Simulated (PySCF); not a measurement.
The calculation's input:

```
{"job": {"kind": "uv", "xc": "CAM-B3LYP", "basis": "def2-SVPD", "ip": false, "nstates": 10}, "charge": 0, "multiplicity": 1}
Nb     0.195454    -0.010229    -1.329781
C     -1.241969    -0.097433     0.776424
C     -0.509196     1.108095     0.781575
C      0.877013     0.786297     0.831260
C      0.994878    -0.623362     0.852021
C     -0.315788    -1.168475     0.796661
H     -2.324028    -0.190920     0.693131
H     -0.927551     2.111801     0.728366
H      1.704065     1.495403     0.832916
H      1.926286    -1.187674     0.866904
H     -0.564614    -2.228201     0.767687
O      1.783221    -0.012619    -1.911426
Cl    -0.807382     1.826943    -2.329187
Cl    -0.809828    -1.853437    -2.313332
```

Launched as:

```sh
OMP_NUM_THREADS=1 python probes_run.py task.json out
```

Geometry: PBE0-D3(BJ)/def2-SVP; core potentials replace the inner electrons of Nb.

Computed with CAM-B3LYP/def2-SVPD, SCF density, gas phase, scalar-relativistic core potentials on the heavy atoms in PySCF 2.14.0.

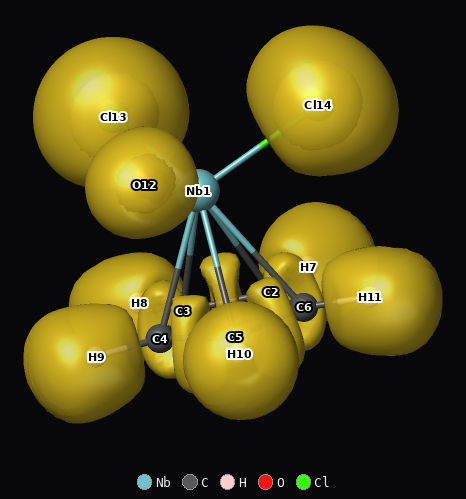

C5H5Cl2NbO (NbCpOCl2). Isosurface of the electron localisation function at 0.75 (yellow), seen at a tilt. Only the valence region is drawn (cores and ρ < 0.01 e/Å³ removed).

**Where are the electrons localised?**

At this value the surface marks out five regions between bonded C–C atoms (shared pairs), five regions around hydrogen nuclei, two regions wrapped around Cl (the valence shell of each) and one region wrapped around O (its valence shell). Along the contacts the grid gives the following. C–C (1.41 Å): the ELF peaks at about 0.95 between the atoms, as expected for localised, covalent bonding. Nb–O (1.69 Å): the ELF peaks at about 0.80 in the valence shell of O, 0.5 Å from its nucleus, and drops to about 0.40 between the two atoms.

The TDDFT CAM-B3LYP/def2-SVPD run behind this (14 atoms in its input) needed 2.8 min of wall time on one thread of Arm Neoverse N1, with a peak memory of 1.5 GiB. The host was shared with other jobs, which can slow a run.
